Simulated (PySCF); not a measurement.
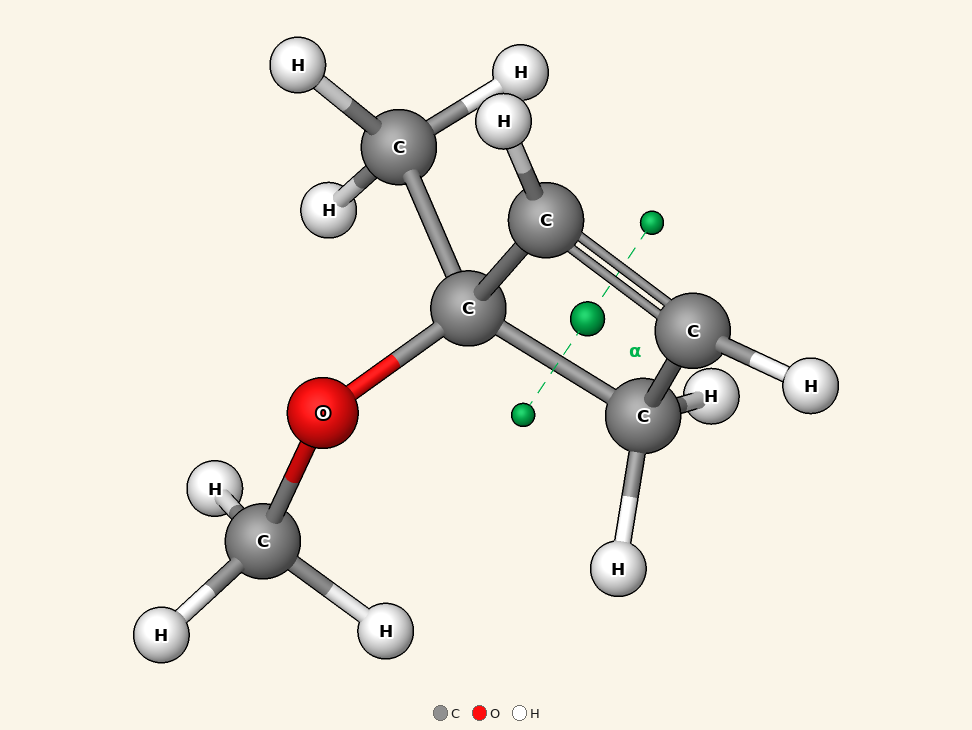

The small points mark where nucleus-independent chemical shifts (NICS) were computed: at the centre of each lettered ring and 1 Å above and below it. Geometry: a frame of a GFN2-xTB molecular-dynamics simulation, not a minimum. Level of theory: GIAO PBE0/pcSseg-1 NMR shielding, non-relativistic, gas phase (PySCF 2.14.0).

Give NICS(0), NICS(1) and the out-of-plane component NICS(1)zz for each ring (means of the two sides).

```csv
ring,members,NICS(0),NICS(1),NICS(1)zz
α,C4,1.6,−1.4,2.9
```

Values in ppm.

The PBE0/pcSseg-1 NMR shielding run behind this (17 atoms in its input) took 38 s of wall time on one thread of Arm Neoverse N1, with a peak memory of 0.78 GiB. The host was shared, so the time is rough.
